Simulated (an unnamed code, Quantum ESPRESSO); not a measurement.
**LiTa in the B2 ordering: electron–phonon coupling with Quantum ESPRESSO**

Wanted: phonons, linewidths and couplings of LiTa in the B2 ordering from a second program. The first relaxation steps of the session are not shown, so no cell shown is the starting entry, unless a step says so.

Main program and level: the unnamed code and Quantum ESPRESSO 7.5; DFT PBE, scalar-relativistic, plane waves, PAW, in the first sound run; inputs show where later runs differ.

The structure was built from a prototype and need not be the compound's stable phase.

## Step 1: The cell after earlier relaxation steps

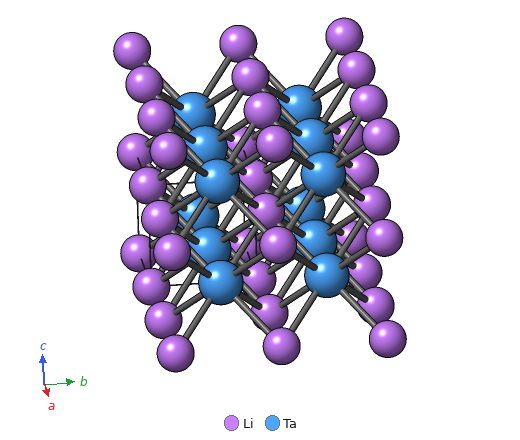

Start, viewed slightly off an axis; lithium purple, tantalum blue. 3×2×2 cells are drawn. Some periodic images of atoms are drawn too.

## Step 2: Relaxation

The structure is brought to rest under this functional. Earlier relaxation steps are not shown.

File input.yaml:

```yaml
crystal:
  lattice:
    - [3.1063345479, 0.0, 0.0]
    - [0.0, 3.1063345479, 0.0]
    - [0.0, 0.0, 3.1063345479]
  atoms:
    - { symbol: Li, position: [0.0, 0.0, 0.0] }
    - { symbol: Ta, position: [0.5, 0.5, 0.5] }
kpoints:
  mp_grid: { grid: [10, 10, 10] }
hamiltonian:
  xc: pbe
scf:
  occupations: { method: gaussian, width: 0.1 }
output:
  forces: true
  stress: true
  eigenvalues: true
relax:
  adjacent_minimum: "off"
  f_tol: 0.005
  max_steps: 80
  cell: { stress_tol: 0.05 }
```

The run is started by

```console
> dft run input.yaml --threads 4 --pin off --max-ram 8192MiB --backend cpu --events-out ev --progress --plain --runs-dir out
```

Numbers of over 12 decimals in the logs are rounded to 6 here.

The program printed:

```text
[the first part of the log is left out]
  E_hartree    = 273.470612
  E_xc         = -228.082506
  E_vxc        = -216.411844  (∫ρ·V_xc dr)
  E_paw        = -8416.985745  (= ΣΔE_a)
  E_vpaw       = -124.454965  (= ΣTr[D̂ρ^β])
  E_aug_tail   = 0.000189  (compensation charges beyond the density's cutoff)
  E_ewald      = -1312.783329
  E_smearing   = -0.008033  (= −TS)
  E_closure    = 0.000000  (closes the sum)
  Σ components = -10135.584135   (vs F -10135.584135, Δ=0.00e0)
--- Forces (eV/Å), atoms counted from 1 ---
  atom   1  Li     0.00000000    -0.00000000    -0.00000000
  atom   2  Ta     0.00000000     0.00000000    -0.00000000
  max |Σ_I F_I| component: 2.95e-29 eV/Å
--- Stress (GPa, compression-positive) ---
       -0.005341       0.000000       0.000000
        0.000000      -0.005341       0.000000
        0.000000       0.000000      -0.005341
  P = ⅓ Tr σ = -0.0053 GPa (-0.053 kbar)
--- Band table (eV; the first three rows and the last of 56) ---
  k-point 0: bands = ["-55.5768", "-32.0184", "-21.8776", "-21.8776", "-21.8776", "5.8327", "10.4332", "10.4332", "15.9277", "15.9277", "15.9277", "19.8490"]
  k-point 1: bands = ["-55.5752", "-32.0181", "-21.9120", "-21.8746", "-21.8746", "6.0042", "10.4964", "10.5483", "15.4996", "15.4996", "15.9531", "19.4812"]
  k-point 2: bands = ["-55.5710", "-32.0173", "-22.0009", "-21.8667", "-21.8667", "6.4564", "10.6688", "10.8670", "14.6750", "14.6750", "16.0205", "18.7315"]
  k-point 55: bands = ["-55.5276", "-31.9982", "-22.1536", "-22.1536", "-22.1536", "9.7481", "9.7481", "9.7481", "17.8000", "17.8000", "18.4970", "18.4970"]
--- Relaxed structure (3 steps of the walk, 2 accepted, 1 SCFs on fresh bases) ---
  F+E_penalty+E_count = -10135.58413533 eV   max|allowed force component| = 1.473e-29 eV/Å   (the final SCF, on the basis selected at the relaxed cell)
  cell:  # Å, volume = 30.1641 Å³
    - [3.112888, 0, 0.0]
    - [0, 3.112888, 0.0]
    - [0, 0.0, 3.112888]
  atoms:
    - { symbol: Li, position: [0, 0, 0] }
    - { symbol: Ta, position: [0.500000, 0.500000, 0.500000] }
```

Elapsed: 1.8 s, on 4 threads of Arm Neoverse V1, shared host; peak memory 0.32 GiB.

Step by step:

| step | energy less that of the first step (eV) | largest force component (eV/Å) | pressure (GPa) | volume (Å³) |
| --- | --- | --- | --- | --- |
| 1 | 0.0000 | 0.0000 | 0.66 | 29.97 |
| 2 | 0.0002 | 0.0000 | -0.77 | 30.39 |
| 3 | -0.0003 | 0.0000 | -0.01 | 30.16 |
| 4 | -0.0004 | 0.0000 | -0.01 | 30.16 |

The log counts 1 steps on a newly chosen plane-wave basis, not all of them marked here; energy and pressure can jump at such steps. Relaxation step 2 was tried and not accepted.

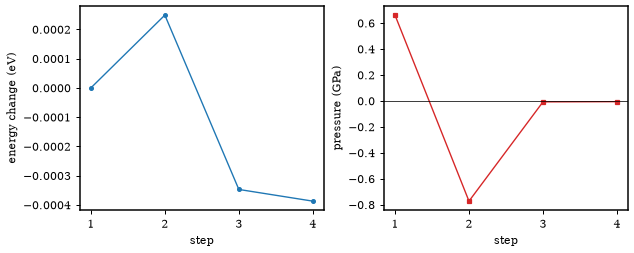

Energy and pressure along the relaxation.

| conventional cell, symmetrised | before | after | change |
| --- | --- | --- | --- |
| a (Å) | 3.106 | 3.113 | +0.2 % |
| b (Å) | 3.106 | 3.113 | +0.2 % |
| c (Å) | 3.106 | 3.113 | +0.2 % |
| volume (Å³/atom) | 14.99 | 15.08 | +0.6 % |

The relaxed structure:

```cif
data_structure
_symmetry_space_group_name_H-M 'P 1'
_symmetry_Int_Tables_number 1
_cell_length_a 3.1129
_cell_length_b 3.1129
_cell_length_c 3.1129
_cell_angle_alpha 90.000
_cell_angle_beta 90.000
_cell_angle_gamma 90.000
_cell_volume 30.16
loop_
_atom_site_label
_atom_site_type_symbol
_atom_site_fract_x
_atom_site_fract_y
_atom_site_fract_z
_atom_site_occupancy
Li1 Li 0.00000 0.00000 0.00000 1
Ta2 Ta 0.50000 0.50000 0.50000 1
```

This step gave:

- pressure: -0.005341 GPa
- volume per atom: 15.08 Å³
- metallic on mesh: yes
- gap on the k-mesh: 0 eV

The largest force is now zero by symmetry and the largest stress component 0.0053 GPa.

## Step 3: Ground state with pw.x

ph.x needs a tightly converged ground state on the same k mesh; the cell is that of the step before.

This step: DFT PBE, scalar-relativistic, plane waves, GBRV ultrasoft pseudopotentials (Quantum ESPRESSO 7.5).

File pw.in:

```
&CONTROL
  calculation = 'scf'
  prefix      = 'x'
  outdir      = './tmp'
  pseudo_dir  = './pseudo'
  tprnfor     = .true.
  tstress     = .true.
/
&SYSTEM
  ibrav       = 1
  celldm(1)   = 5.88250521
  nat         = 2
  ntyp        = 2
  ecutwfc     = 52.0
  ecutrho     = 416.0
  occupations = 'smearing'
  smearing    = 'fd'
  degauss     = 0.00734986
  nbnd        = 17
/
&ELECTRONS
  conv_thr    = 1.0d-11
  mixing_beta = 0.5
/
ATOMIC_SPECIES
 Li      6.9400  Li.upf
 Ta    180.9479  Ta.upf
ATOMIC_POSITIONS crystal
 Li     0.000000000   0.000000000   0.000000000
 Ta     0.500000000   0.500000000   0.500000000
K_POINTS automatic
 6 6 6 0 0 0
```

The run is started by

```console
> OMP_NUM_THREADS=1 mpirun -n 4 pw.x -nk 4 -in pw.in > pw.x.log
```

The program printed:

```text
Program PWSCF v.7.5

     This program is part of the open-source Quantum ESPRESSO suite
     for quantum simulation of materials; please cite
         "P. Giannozzi et al., J. Phys.:Condens. Matter 21 395502 (2009);
         "P. Giannozzi et al., J. Phys.:Condens. Matter 29 465901 (2017);
         "P. Giannozzi et al., J. Chem. Phys. 152 154105 (2020);
     in publications or presentations arising from this work. More details at

     G-vector sticks info
     --------------------
     sticks:   dense  smooth     PW     G-vecs:    dense   smooth      PW
     Sum        1137     577    185                29039    10395    1863

     Using Slab Decomposition

     bravais-lattice index     =            1
     lattice parameter (alat)  =       5.8825  a.u.
     unit-cell volume          =     203.5574 (a.u.)^3
     number of atoms/cell      =            2
     number of atomic types    =            2
     number of electrons       =        16.00
     number of Kohn-Sham states=           17
     kinetic-energy cutoff     =      52.0000  Ry
     charge density cutoff     =     416.0000  Ry
     scf convergence threshold =      1.0E-11
     mixing beta               =       0.5000
     number of iterations used =            8  plain     mixing
     Exchange-correlation= SLA  PW   PBE  PBE
                           (   1   4   3   4   0   0   0)

     celldm(1)=   5.882505  celldm(2)=   0.000000  celldm(3)=   0.000000
     celldm(4)=   0.000000  celldm(5)=   0.000000  celldm(6)=   0.000000

     crystal axes: (cart. coord. in units of alat)
               a(1) = (   1.000000   0.000000   0.000000 )
               a(2) = (   0.000000   1.000000   0.000000 )
               a(3) = (   0.000000   0.000000   1.000000 )

     reciprocal axes: (cart. coord. in units 2 pi/alat)
               b(1) = (  1.000000  0.000000  0.000000 )
               b(2) = (  0.000000  1.000000  0.000000 )
               b(3) = (  0.000000  0.000000  1.000000 )

     PseudoPot. # 1 for Li read from file:
     ./pseudo/Li.upf
     Pseudo is Ultrasoft, Zval =  3.0
     Using radial grid of  751 points,  5 beta functions with:
                l(1) =   0
                l(2) =   0
                l(3) =   0
                l(4) =   1
                l(5) =   1
     Q(r) pseudized with 10 coefficients,  rinner =    1.150   1.150   1.150

     PseudoPot. # 2 for Ta read from file:
     ./pseudo/Ta.upf
     Pseudo is Ultrasoft + core correction, Zval = 13.0
     Using radial grid of  921 points,  7 beta functions with:
                l(1) =   0
                l(2) =   0
                l(3) =   1
                l(4) =   1
                l(5) =   2
                l(6) =   2
                l(7) =   3
     Q(r) pseudized with  6 coefficients,  rinner =    1.300   1.300   1.300
                                                       1.300   1.300   1.300
                                                       1.300

     atomic species   valence    mass     pseudopotential
     Li                3.00     6.94000     Li( 1.00)
     Ta               13.00   180.94790     Ta( 1.00)

     48 Sym. Ops., with inversion, found

   Cartesian axes

     site n.     atom                  positions (alat units)
         1        Li     tau(   1) = (   0.0000000   0.0000000   0.0000000  )
         2        Ta     tau(   2) = (   0.5000000   0.5000000   0.5000000  )

     number of k points=    20  Fermi-Dirac smearing, width (Ry)=  0.0073
                       cart. coord. in units 2pi/alat
        k(    1) = (   0.0000000   0.0000000   0.0000000), wk =   0.0092593
        k(    2) = (   0.0000000   0.0000000   0.1666667), wk =   0.0555556
        k(    3) = (   0.0000000   0.0000000   0.3333333), wk =   0.0555556
        k(    4) = (   0.0000000   0.0000000  -0.5000000), wk =   0.0277778
        k(    5) = (   0.0000000   0.1666667   0.1666667), wk =   0.1111111
        k(    6) = (   0.0000000   0.1666667   0.3333333), wk =   0.2222222
        k(    7) = (   0.0000000   0.1666667  -0.5000000), wk =   0.1111111
        k(    8) = (   0.0000000   0.3333333   0.3333333), wk =   0.1111111
        k(    9) = (   0.0000000   0.3333333  -0.5000000), wk =   0.1111111
        k(   10) = (   0.0000000  -0.5000000  -0.5000000), wk =   0.0277778
        k(   11) = (   0.1666667   0.1666667   0.1666667), wk =   0.0740741
        k(   12) = (   0.1666667   0.1666667   0.3333333), wk =   0.2222222
        k(   13) = (   0.1666667   0.1666667  -0.5000000), wk =   0.1111111
        k(   14) = (   0.1666667   0.3333333   0.3333333), wk =   0.2222222
        k(   15) = (   0.1666667   0.3333333  -0.5000000), wk =   0.2222222
        k(   16) = (   0.1666667  -0.5000000  -0.5000000), wk =   0.0555556
        k(   17) = (   0.3333333   0.3333333   0.3333333), wk =   0.0740741
        k(   18) = (   0.3333333   0.3333333  -0.5000000), wk =   0.1111111
        k(   19) = (   0.3333333  -0.5000000  -0.5000000), wk =   0.0555556
        k(   20) = (  -0.5000000  -0.5000000  -0.5000000), wk =   0.0092593

     Dense  grid:    29039 G-vectors     FFT dimensions: (  40,  40,  40)

     Smooth grid:    10395 G-vectors     FFT dimensions: (  27,  27,  27)

     Initial potential from superposition of free atoms

     starting charge      15.5481, renormalised to      16.0000

     negative rho (up, down):  9.780E-02 0.000E+00
     Starting wfcs are   18 randomized atomic wfcs

     Self-consistent Calculation

     iteration #  1     ecut=    52.00 Ry     beta= 0.50
     Davidson diagonalization with overlap
     ethr =  1.00E-02,  avg # of iterations =  4.5

     negative rho (up, down):  9.786E-02 0.000E+00

     total energy              =    -156.20144825 Ry
     estimated scf accuracy    <       0.27561142 Ry

     iteration #  2     ecut=    52.00 Ry     beta= 0.50
     Davidson diagonalization with overlap
     ethr =  1.72E-03,  avg # of iterations =  1.9

     negative rho (up, down):  9.872E-02 0.000E+00

     total energy              =    -156.25892357 Ry
     estimated scf accuracy    <       0.00507795 Ry

     iteration #  3     ecut=    52.00 Ry     beta= 0.50
     Davidson diagonalization with overlap
     ethr =  3.17E-05,  avg # of iterations =  3.0

     negative rho (up, down):  9.939E-02 0.000E+00

     total energy              =    -156.25932624 Ry
     estimated scf accuracy    <       0.00092750 Ry

     iteration #  4     ecut=    52.00 Ry     beta= 0.50
     Davidson diagonalization with overlap
     ethr =  5.80E-06,  avg # of iterations =  2.2

     negative rho (up, down):  9.951E-02 0.000E+00

     total energy              =    -156.25940293 Ry
     estimated scf accuracy    <       0.00001959 Ry

     iteration #  5     ecut=    52.00 Ry     beta= 0.50
     Davidson diagonalization with overlap
     ethr =  1.22E-07,  avg # of iterations =  2.4

     negative rho (up, down):  9.956E-02 0.000E+00

     total energy              =    -156.25940680 Ry
     estimated scf accuracy    <       0.00000196 Ry

     iteration #  6     ecut=    52.00 Ry     beta= 0.50
     Davidson diagonalization with overlap
     ethr =  1.23E-08,  avg # of iterations =  2.0

     negative rho (up, down):  9.956E-02 0.000E+00

     total energy              =    -156.25940712 Ry
     estimated scf accuracy    <       0.00000012 Ry

     iteration #  7     ecut=    52.00 Ry     beta= 0.50
     Davidson diagonalization with overlap
     ethr =  7.75E-10,  avg # of iterations =  2.1

     negative rho (up, down):  9.956E-02 0.000E+00

     total energy              =    -156.25940714 Ry
     estimated scf accuracy    <       0.00000001 Ry

     iteration #  8     ecut=    52.00 Ry     beta= 0.50
     Davidson diagonalization with overlap
     ethr =  8.24E-11,  avg # of iterations =  1.8

     negative rho (up, down):  9.956E-02 0.000E+00

     total energy              =    -156.25940714 Ry
     estimated scf accuracy    <          2.4E-10 Ry

     iteration #  9     ecut=    52.00 Ry     beta= 0.50
     Davidson diagonalization with overlap
     ethr =  1.50E-12,  avg # of iterations =  3.2

     negative rho (up, down):  9.956E-02 0.000E+00

     End of self-consistent calculation

          k = 0.0000 0.0000 0.0000 (  1309 PWs)   bands (ev):

   -55.6899 -32.1346 -21.9579 -21.9579 -21.9579   5.7560  10.3785  10.3785
    15.8775  15.8775  15.8775  19.7738  19.7738  19.7738  27.9426  27.9426
    30.6359

          k = 0.0000 0.0000 0.1667 (  1289 PWs)   bands (ev):

   -55.6857 -32.1338 -22.0471 -21.9500 -21.9500   6.2068  10.5473  10.6858
    14.9030  14.9030  15.9446  18.9133  21.1211  21.1211  25.6921  28.7291
    31.0463

          k = 0.0000 0.0000 0.3333 (  1310 PWs)   bands (ev):

   -55.6775 -32.1321 -22.2217 -21.9342 -21.9342   7.1259  10.9204  11.3450
    13.6718  13.6718  16.0829  17.9621  23.2756  23.5535  23.5535  28.2592
    29.5225

          k = 0.0000 0.0000-0.5000 (  1278 PWs)   bands (ev):

   -55.6733 -32.1312 -22.3070 -21.9262 -21.9262   7.6007  11.1290  11.6404
    13.2028  13.2028  16.1543  17.9235  22.3479  25.9055  25.9055  26.8638
    26.8639

          k = 0.0000 0.1667 0.1667 (  1295 PWs)   bands (ev):

   -55.6816 -32.1325 -22.0398 -22.0386 -21.9422   6.6879  10.7743  10.9291
    13.9922  14.7856  15.3382  19.1202  20.9695  22.2741  25.6258  28.6589
    30.1915

          k = 0.0000 0.1667 0.3333 (  1290 PWs)   bands (ev):

   -55.6733 -32.1301 -22.2137 -22.0233 -21.9265   7.6889  11.0914  11.4211
    13.1084  13.8228  15.3727  18.2047  22.2233  23.9541  24.3297  28.0989
    29.3115

          k = 0.0000 0.1667-0.5000 (  1278 PWs)   bands (ev):

   -55.6692 -32.1289 -22.2991 -22.0153 -21.9187   8.2388  11.0219  11.5349
    13.2281  13.3806  15.4809  17.9228  23.0024  23.0675  25.8594  27.0923
    27.4929

          k = 0.0000 0.3333 0.3333 (  1292 PWs)   bands (ev):

   -55.6652 -32.1261 -22.1983 -22.1973 -21.9113   8.8878  10.6098  12.2399
    12.7788  14.0497  14.4114  18.0094  20.9070  24.4114  24.5376  28.6046
    28.8439

          k = 0.0000 0.3333-0.5000 (  1290 PWs)   bands (ev):

[...]
28.7309

          k = 0.0000-0.5000-0.5000 (  1308 PWs)   bands (ev):

[...]
26.4722

          k = 0.1667 0.1667 0.1667 (  1298 PWs)   bands (ev):

[...]
28.0213

          k = 0.1667 0.1667 0.3333 (  1287 PWs)   bands (ev):

[...]
29.5693

          k = 0.1667 0.1667-0.5000 (  1280 PWs)   bands (ev):

[...]
27.7905

          k = 0.1667 0.3333 0.3333 (  1279 PWs)   bands (ev):

[...]
27.8982

          k = 0.1667 0.3333-0.5000 (  1288 PWs)   bands (ev):

[...]
27.1579

          k = 0.1667-0.5000-0.5000 (  1284 PWs)   bands (ev):

[...]
26.2919

          k = 0.3333 0.3333 0.3333 (  1277 PWs)   bands (ev):

   -55.6530 -32.1203 -22.1740 -22.1676 -22.1676   9.8338  10.7419  10.7419
    13.8763  14.2735  14.2735  21.1292  21.1292  22.9842  23.8175  25.9804
    25.9804

          k = 0.3333 0.3333-0.5000 (  1298 PWs)   bands (ev):

   -55.6490 -32.1183 -22.2536 -22.1630 -22.1578   9.9961  10.3370  10.4087
    14.1975  14.3431  16.9300  18.3604  22.5225  22.5809  23.7574  24.4491
    26.4328

          k = 0.3333-0.5000-0.5000 (  1304 PWs)   bands (ev):

   -55.6449 -32.1164 -22.2437 -22.2437 -22.1506   9.6904  10.1690  10.1690
    14.3608  17.5723  17.5723  17.7123  19.8663  22.0009  24.9704  25.4376
    25.4376

          k =-0.5000-0.5000-0.5000 (  1328 PWs)   bands (ev):

   -55.6410 -32.1146 -22.2332 -22.2332 -22.2332   9.6880   9.6880   9.6880
    17.7529  17.7529  18.4206  18.4206  18.4206  21.6687  23.3369  24.7747
    24.7747

     the Fermi energy is    12.2733 ev

!    total energy              =    -156.25940714 Ry
     estimated scf accuracy    <          1.7E-12 Ry
     smearing contrib. (-TS)   =      -0.00180507 Ry
     internal energy E=F+TS    =    -156.25760208 Ry

     The total energy is F=E-TS. E is the sum of the following terms:
     one-electron contribution =     -35.20290280 Ry
     hartree contribution      =      21.04171295 Ry
     xc contribution           =     -45.60861719 Ry
     ewald contribution        =     -96.48779504 Ry

     convergence has been achieved in   9 iterations

     negative rho (up, down):  9.956E-02 0.000E+00

     Forces acting on atoms (cartesian axes, Ry/au):

     atom    1 type  1   force =     0.00000000    0.00000000    0.00000000
     atom    2 type  2   force =     0.00000000    0.00000000    0.00000000

     Total force =     0.000000     Total SCF correction =     0.000000

     Computing stress (Cartesian axis) and pressure

     negative rho (up, down):  9.956E-02 0.000E+00
          total   stress  (Ry/bohr**3)                   (kbar)     P=       -7.63
  -0.00005184   0.00000000   0.00000000           -7.63        0.00        0.00
   0.00000000  -0.00005184   0.00000000            0.00       -7.63        0.00
   0.00000000   0.00000000  -0.00005184            0.00        0.00       -7.63

     Writing all to output data dir ./tmp/x.save/ :
     XML data file, charge density, pseudopotentials, collected wavefunctions

   JOB DONE.
```

This step gave:

```yaml
pressure: -0.763 GPa
```

With these potentials, mesh and smearing the cell is at -0.76 GPa.

(Part 1 of 3 ends here.)

[Logs are printed without paths, hosts, clocks, repeated set-up lines and the standing remarks that a program may print on its own settings, such as how far it seeks lower states.]

[Hosts, paths, dates, database ids (printed as entryN), source tags and the programs' standing remarks are cut or masked in the printed files.]
